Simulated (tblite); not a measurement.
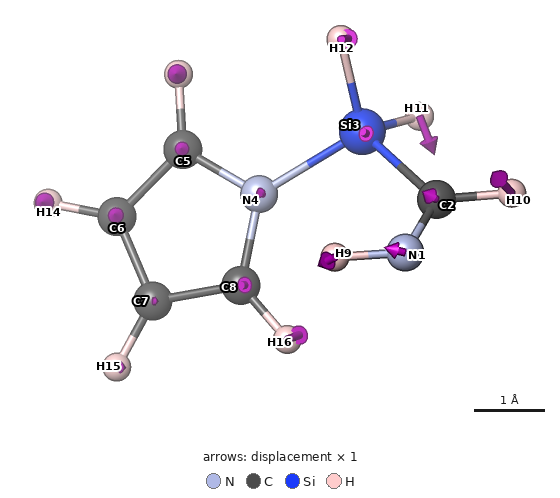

A relaxation of C5H8N2Si. The starting structure is drawn; purple arrows show the displacements, at their true length. The two geometries are superimposed by the best rigid fit.

The picture is a ball-and-stick view, seen at a tilt.

Theory: GFN2-xTB geometry optimisation, gas phase in tblite 0.8.0. 

Question: Describe the change and its energy.

Answer: The atom that moves furthest after the best rigid fit is an H atom (0.71 Å). By element the largest moves are H 0.71 Å, N 0.33 Å, C 0.31 Å, Si 0.31 Å. Some distances before and after: C–Si 1.836 → 1.912 Å, N–Si 1.797 → 1.748 Å, C–C 1.374 → 1.416 Å, H–Si 1.494 → 1.464 Å. Among the angles between lasting bonds that change: H–Si–H 106.6° → 113.9°, N–C–H 126.9° → 120.5°, Si–N–C 121.7° → 127.4°. Among other motions, torsion angles change about N–Si by about 30°, C–Si by about 25°. After 132 geometry steps the energy has fallen by 32.6 kJ/mol.

Run time: the GFN2-xTB geometry optimisation behind this (16 atoms in its input) needed 1.5 s of wall time on one thread of Arm Neoverse N1, with a peak memory of 0.18 GiB. The host was shared with other jobs, which can slow a run.
